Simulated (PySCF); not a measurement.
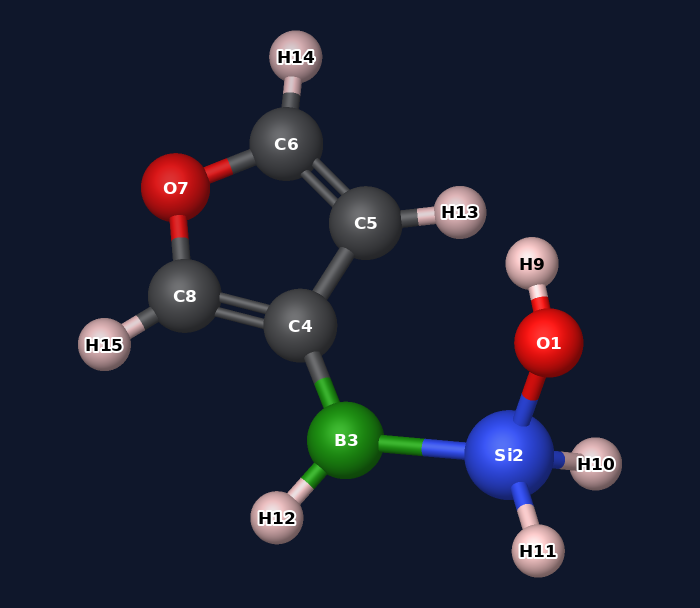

Computed geometry: GFN2-xTB optimisation. No frequency run is at hand to confirm it as a minimum. Method: B3LYP/pcJ-1 indirect spin-spin coupling, non-relativistic, gas phase (PySCF 2.14.0). Isotopes: 11B, 13C, 1H, 17O, 29Si.

Give the spin–spin coupling constants of these pairs, with the number of bonds between them: Si2/B3, Si2/H10, B3/C4, Si2/H9, B3/H11, B3/H13, B3/O7, B3/H15.

```json
{"pair": "Si2, B3", "bonds apart": "1", "J (Hz)": "−98.7"}
{"pair": "Si2, H10", "bonds apart": "1", "J (Hz)": "−181.6"}
{"pair": "B3, C4", "bonds apart": "1", "J (Hz)": "65.2"}
{"pair": "Si2, H9", "bonds apart": "2", "J (Hz)": "−1.2"}
{"pair": "B3, H11", "bonds apart": "2", "J (Hz)": "11.2"}
{"pair": "B3, H13", "bonds apart": "3", "J (Hz)": "2.1"}
{"pair": "B3, O7", "bonds apart": "3", "J (Hz)": "−2.3"}
{"pair": "B3, H15", "bonds apart": "3", "J (Hz)": "1.2"}
```

The geometry is semi-empirical. Around B, Si such bond lengths and angles can be off by a tenth of an ångström or more and by several degrees, and values that hang on the shape move with them.

Timing: the B3LYP/pcJ-1 indirect spin-spin coupling run behind this (15 atoms in its input) took 2.8 min of wall time on one thread of Arm Neoverse N1, with a peak memory of 1.2 GiB. The host was shared, so the time is rough.
